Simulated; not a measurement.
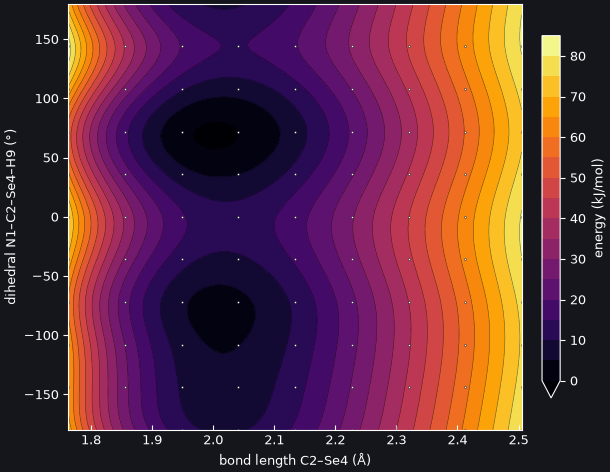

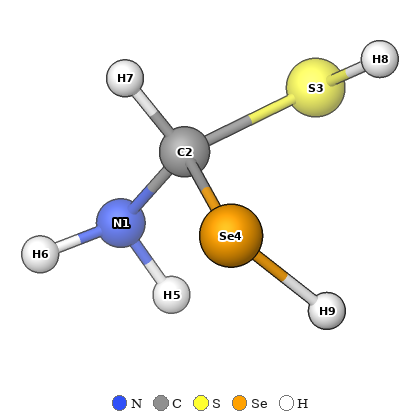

Energy landscape of CH₅NSSe, SMILES NC(S)[SeH]. First axis: bond length C2–Se4. Second axis: dihedral N1–C2–Se4–H9. Nothing is relaxed (all other coordinates rigid). Grid: 9 × 10 points. Points are written as (first, second). Energies: kJ/mol, counted from the lowest grid point. Method: RKS PBE0-D4/def2-TZVP.

In the figure: filled contours, dots at the grid points. Between grid points the surface is interpolated. The second picture is the structure at the lowest point.

**What does the map say about the system?**

The lowest grid point is at (2.041 Å, 72°). A higher local minimum lies near (2.041 Å, −72°) (3.9 kJ/mol above the lowest at that grid point). The highest grid point, (1.763 Å, 144°), lies 82 kJ/mol above the lowest. On the interpolated surface the easiest way out of the lowest well to the well at about (2.01 Å, −80°) passes a barrier of about 13 kJ/mol, counted from the interpolated bottom of the well. Round the minimum the two coordinates are nearly uncoupled.

Each point was launched as `dft run input.yaml --threads 1 --pin off --max-ram 2560MiB --backend cpu --events-out ev --progress --plain --runs-dir out`. The whole map (90 points run) took 9.2 min on 1 thread of INTEL(R) XEON(R) PLATINUM 8581C CPU @ 2.30GHz (Emerald Rapids) (shared host).
